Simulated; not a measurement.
The compound is RaI2 (space group P-3m1, No. 164), taken as coordinates from a relaxation at fixed volume with the program, DFT PBEsol, scalar-relativistic, plane waves, PAW; the starting structure was generated, so it need not be a known form of this composition.

Space group P-3m1 (No. 164). a = 5.296 Å, b = 5.296 Å, c = 9.961 Å, α = 90.00°, β = 90.00°, γ = 120.00°
```json
{"atom": "Ra", "site": "1a", "symmetry": "-3m.", "x": "0.0000", "y": "0.0000", "z": "0.0000"}
{"atom": "I", "site": "2d", "symmetry": "3m.", "x": "0.3333", "y": "0.6667", "z": "0.1730"}
```

Describe how the polyhedra about Ra are linked (bonds: I–Ra below 3.9 Å).

Ra: RaI6 octahedron, sharing edges with six neighbours.

They form layers of edge-sharing octahedra parallel to (001).

Centre to centre across a shared edge: 5.30 Å.

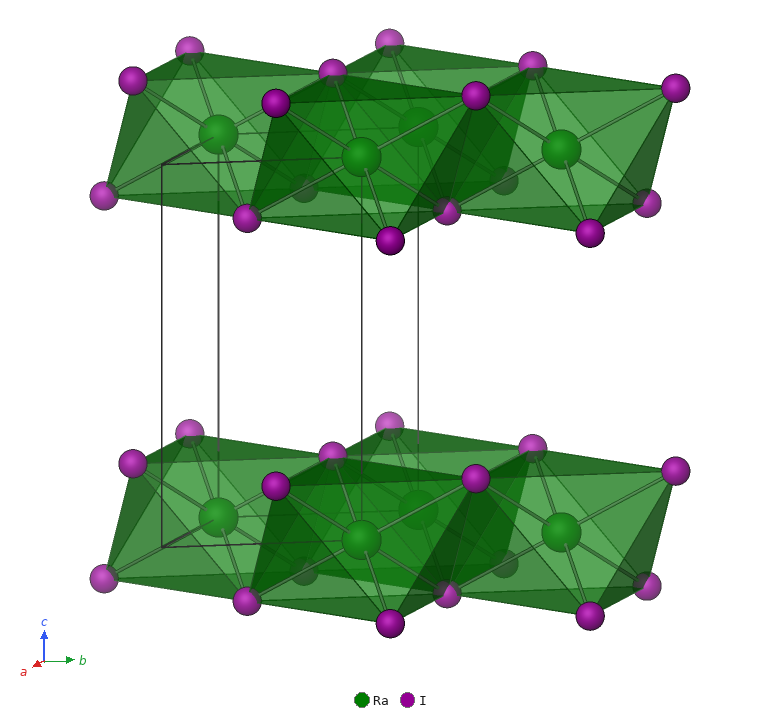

Polyhedra are drawn about Ra (bonds: I–Ra below 3.9 Å); other atoms are plain spheres.

Time and hardware: the PBEsol fixed-volume relaxation behind this (3 atoms in its input) took 26 s of wall time on 4 threads of Arm Neoverse N1, with a peak memory of 1.2 GiB. The host was shared, so the time is rough. The program was a development build.
